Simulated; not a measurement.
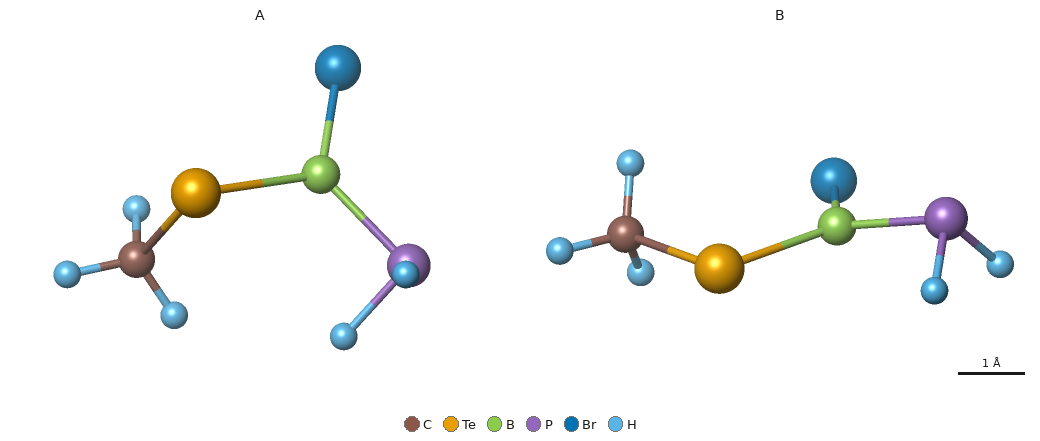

Two geometries of CH₅BBrPTe, drawn at one scale. One is the start of a relaxation, the other its converged end. A ball-and-stick model, seen at a tilt.

Theory: RKS r2SCAN-D4/def2-SVP. Settings: no spin polarisation; force threshold 0.015 eV/Å; at most 40 steps.

Which one is relaxed?

Answer. Structure B is the relaxed one. The run was meant to prepare an end point of a later path (inversion) calculation, from a guessed geometry; whether the relaxed structure still is that end point isn't judged here. The largest move after the best rigid fit is that of an H atom, 2.35 Å. Largest moves by element: H 2.35 Å, Br 1.90 Å, Te 1.17 Å, P 1.08 Å, B 0.79 Å, C 0.61 Å. Some distances before and after: B–Te 2.239 → 2.140 Å, C–H 1.184 → 1.097 Å, H–P 1.493 → 1.425 Å, H–P 1.379 → 1.427 Å. Bond angles that change, for instance: C–Te–B 91.0° → 98.3°, B–P–H 92.6° → 98.2°, P–B–Br 122.5° → 117.7°. Among other motions, groups turn about B–Te by about 95°, B–P by about 75°. After 21 geometry steps the energy has fallen by 1.296 eV. Largest force component: 2.8 eV/Å at the start, 0.0097 eV/Å at the end.

Cost: the r2SCAN-D4/def2-SVP relaxation behind this (10 atoms in its input) took 2.6 min (wall time) on 2 threads of Arm Neoverse V1, with a peak memory of 0.22 GiB. Command: `dft run input.yaml --threads 2 --pin off --max-ram 3072MiB --backend cpu --events-out ev --progress --plain --runs-dir out`. The host was shared, and the program was a development build.
